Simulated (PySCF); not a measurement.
**C4H8B2Cl2: spin–spin coupling calculation**

The run: spin–spin coupling calculation of C4H8B2Cl2. Method and program: WP04/6-31G* indirect spin-spin coupling, non-relativistic, gas phase (PySCF 2.14.0).

The geometry comes from this level: GFN2-xTB. It belongs to a series of runs on one base structure; here: WP04/6-31G*; grid level 4; damp 0.3. Figures and captions count atoms from 1; the log counts them from 0 in places.

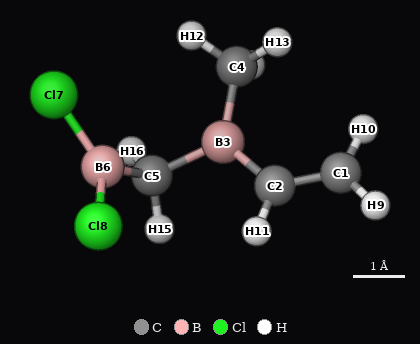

**Figure 1.** The input geometry (ball-and-stick view, seen at a tilt; atoms are numbered from 1 in the order of the input).

### The input
```
{"job": {"kind": "j", "xc": "WP04", "basis": "6-31G*", "scf": {"damp": 0.3}, "grid": 4}, "charge": 0, "multiplicity": 1}
C      2.134272    -1.392583    -0.277169
C      0.829379    -1.151312    -0.399369
B      0.143666     0.214512    -0.139103
C      0.809293     1.375849     0.686431
C     -1.320651     0.446299    -0.744801
B     -2.371820    -0.126612     0.274141
Cl    -2.985177     0.845775     1.560134
Cl    -2.889472    -1.769339     0.199418
H      2.573721    -2.353886    -0.495588
H      2.823969    -0.623206     0.031410
H      0.207905    -1.976454    -0.734817
H      0.083004     1.895499     1.308422
H      1.630983     1.057207     1.321872
H      1.208846     2.125985     0.003223
H     -1.400987    -0.069526    -1.700890
H     -1.484528     1.510736    -0.904724
```

The first line tells a small driver script what to run in PySCF; the rest is the geometry in Å.

Machine: 1 CPU thread, shared host.

Launched with:
```bash
OMP_NUM_THREADS=1 python <driver script> task.json out
```

### Log
```
damping 0.30 in the first 6 cycles
final grid: 353688 points
cycle   1  E = -1141.1373657459  dE =  6.981e-01  |g| = 7.841e-01  |ddm| = 3.967e+00
cycle   2  E = -1141.2639273703  dE = -1.266e-01  |g| = 3.994e-01  |ddm| = 1.170e+00
cycle   3  E = -1141.2895089542  dE = -2.558e-02  |g| = 2.540e-01  |ddm| = 6.134e-01
cycle   4  E = -1141.2937463229  dE = -4.237e-03  |g| = 2.194e-01  |ddm| = 4.362e-01
cycle   5  E = -1141.2912281481  dE =  2.518e-03  |g| = 2.379e-01  |ddm| = 4.082e-01
cycle   6  E = -1141.2336023641  dE =  5.763e-02  |g| = 5.088e-01  |ddm| = 6.513e-01
cycle   7  E = -1141.0361032953  dE =  1.975e-01  |g| = 9.541e-01  |ddm| = 1.284e+00
cycle   8  E = -1141.3071066376  dE = -2.710e-01  |g| = 3.521e-02  |ddm| = 8.597e-01
cycle   9  E = -1141.3071926664  dE = -8.603e-05  |g| = 3.010e-02  |ddm| = 7.648e-02
cycle  10  E = -1141.3074474318  dE = -2.548e-04  |g| = 4.436e-03  |ddm| = 4.133e-02
cycle  11  E = -1141.3074524352  dE = -5.003e-06  |g| = 1.507e-03  |ddm| = 6.400e-03
cycle  12  E = -1141.3074530450  dE = -6.098e-07  |g| = 2.218e-04  |ddm| = 1.670e-03
cycle  13  E = -1141.3074530549  dE = -9.888e-09  |g| = 1.119e-04  |ddm| = 3.483e-04
cycle  14  E = -1141.3074530586  dE = -3.708e-09  |g| = 1.091e-05  |ddm| = 1.278e-04
cycle  15  E = -1141.3074530586  dE = -4.047e-11  |g| = 3.115e-06  |ddm| = 1.655e-05
converged SCF energy = -1141.3074530586

Indirect spin-spin couplings (Hz)
  i      j    bonds     total        FC       PSO       DSO        SD
  0 C    1 C    1     73.969    82.889    -9.051     0.130         -
  0 C    2 B    2      2.399     1.423     0.498    -0.034     0.513
  0 C    3 C    3      0.983     0.986    -0.006     0.003         -
  0 C    4 C    3      2.638     2.430     0.253    -0.045         -
  0 C    5 B    4      0.913     0.897    -0.002    -0.025     0.044
  0 C    8 H    1    174.936   174.546    -0.177     0.568         -
  0 C    9 H    1    174.430   174.021    -0.205     0.614         -
  0 C   10 H    2     -8.109    -6.211    -1.431    -0.468         -
  0 C   11 H    4      0.423     0.524     0.158    -0.259         -
  0 C   12 H    4      0.156     0.170    -0.191     0.177         -
  0 C   13 H    4      1.777     1.863    -0.002    -0.084         -
  0 C   14 H    4      0.821     0.786     0.181    -0.146         -
  0 C   15 H    4      0.792     0.846     0.189    -0.244         -
  1 C    2 B    1     79.110    80.095    -1.511     0.266     0.261
  1 C    3 C    2      3.132     3.192    -0.073     0.012         -
  1 C    4 C    2      3.070     3.103    -0.082     0.048         -
  1 C    5 B    3     -0.692    -0.726    -0.017     0.069    -0.017
  1 C    8 H    2     -7.618    -5.738    -1.323    -0.557         -
  1 C    9 H    2     -3.486    -1.559    -1.425    -0.503         -
  1 C   10 H    1    158.860   157.901     0.082     0.876         -
  1 C   11 H    3      2.512     2.624     0.128    -0.241         -
  1 C   12 H    3      1.677     1.757    -0.153     0.072         -
  1 C   13 H    3     -1.079    -0.965     0.027    -0.141         -
  1 C   14 H    3      1.904     1.841    -0.163     0.227         -
  1 C   15 H    3      3.637     3.721     0.148    -0.233         -
  2 B    3 C    1     68.275    69.311    -1.621     0.224     0.362
  2 B    4 C    1     47.934    49.300    -1.847     0.274     0.208
  2 B    5 B    2     -3.319    -3.961     0.270     0.172     0.200
  2 B    8 H    3      8.328     8.548     0.337    -0.516    -0.041
  2 B    9 H    3      4.259     4.297    -0.086     0.076    -0.028
  2 B   10 H    2      1.769     2.161    -0.198    -0.178    -0.016
  2 B   11 H    2     -3.314    -3.052    -0.255    -0.094     0.088
  2 B   12 H    2     -4.824    -4.421    -0.291    -0.172     0.060
  2 B   13 H    2     -2.241    -2.321    -0.030    -0.078     0.187
  2 B   14 H    2     -6.030    -5.736    -0.365     0.019     0.051
  2 B   15 H    2     -6.638    -6.246    -0.440     0.011     0.037
  3 C    4 C    2      2.292     2.424    -0.159     0.027         -
  3 C    5 B    3      0.033    -0.046     0.030     0.039     0.010
  3 C    8 H    4     -0.266    -0.167     0.174    -0.273         -
  3 C   10 H    3      3.005     3.124     0.200    -0.318         -
  3 C   11 H    1    145.130   143.181     1.269     0.680         -
  3 C   12 H    1    145.900   143.996     1.252     0.652         -
  3 C   13 H    1    137.583   135.470     1.455     0.658         -
  3 C   14 H    3      2.573     2.660     0.176    -0.263         -
  3 C   15 H    3      2.819     2.734    -0.074     0.159         -
  4 C    5 B    1     65.988    67.631    -2.091     0.347     0.101
  4 C    8 H    4      0.588     0.613     0.181    -0.207         -
  4 C   10 H    3      1.449     1.366    -0.098     0.181         -
  4 C   11 H    3      1.746     1.706    -0.116     0.156         -
  4 C   12 H    3      4.411     4.518     0.168    -0.275         -
  4 C   13 H    3     -0.221    -0.204    -0.014    -0.003         -
  4 C   14 H    1    151.625   149.401     1.295     0.928         -
  4 C   15 H    1    152.452   150.261     1.266     0.925         -
  5 B    8 H    5     -0.571    -0.538     0.108    -0.138    -0.003
  5 B    9 H    5     -0.488    -0.484     0.118    -0.115    -0.007
  5 B   10 H    4      0.255     0.077    -0.126     0.312    -0.009
  5 B   12 H    4      0.768     0.736     0.123    -0.088    -0.003
  5 B   13 H    4      0.969     0.954     0.155    -0.129    -0.011
  5 B   14 H    2     -7.506    -7.473    -0.276     0.177     0.065
  5 B   15 H    2     -6.778    -6.750    -0.265     0.172     0.065
  8 H    9 H    2     -1.550    -0.117     2.014    -3.447         -
  8 H   10 H    3     13.835    14.473    -0.181    -0.457         -
  8 H   11 H    5     -0.754    -0.247     0.736    -1.244         -
  8 H   12 H    5     -0.478    -0.120     0.439    -0.797         -
  8 H   13 H    5     -1.375    -0.909     0.597    -1.062         -
  8 H   14 H    5     -0.564    -0.369     0.360    -0.554         -
  9 H   10 H    3     19.635    21.424     1.379    -3.168         -
  9 H   11 H    5     -0.480    -0.195     0.507    -0.793         -
  9 H   12 H    5      0.608    -0.291    -1.295     2.193         -
  9 H   13 H    5     -0.689    -0.864    -0.343     0.518         -
  9 H   14 H    5     -0.656    -0.399     0.448    -0.705         -
  9 H   15 H    5     -0.247    -0.022     0.420    -0.646         -
 10 H   11 H    4      0.847     1.314     0.742    -1.209         -
 10 H   12 H    4     -0.695    -0.194     0.739    -1.239         -
 10 H   13 H    4     -0.817    -0.273     0.813    -1.357         -
 10 H   14 H    4      0.866     0.205    -0.810     1.471         -
 10 H   15 H    4     -0.390    -0.023     0.807    -1.173         -
 11 H   12 H    2    -16.963   -15.963     1.454    -2.454         -
 11 H   13 H    2    -24.156   -23.324     1.438    -2.270         -
 11 H   14 H    4      0.429     0.856     0.818    -1.244         -
 11 H   15 H    4      0.543     0.058    -0.678     1.162         -
 12 H   13 H    2    -21.272   -20.316     1.483    -2.439         -
 12 H   14 H    4     -0.847    -0.336     0.862    -1.372         -
 12 H   15 H    4      0.599     1.035     0.793    -1.229         -
 13 H   14 H    4      0.696     0.946     0.422    -0.673         -
 13 H   15 H    4      0.365     0.048    -0.492     0.809         -
 14 H   15 H    2    -11.151   -10.587     1.409    -1.974         -
```

### Results in brief

- outcome: converged
- total energy: −1141.307453 hartree
- HOMO: −8.90 eV
- LUMO: −3.63 eV
- dipole moment: 2.05 D
- wall time: 58 s
- peak memory: 0.86 GiB

### Notes

Settings chosen away from the usual ones: WP04/6-31G*; grid level 4; damp 0.3.

Hardware: one thread of Arm Neoverse V1. The machine was shared with other jobs.
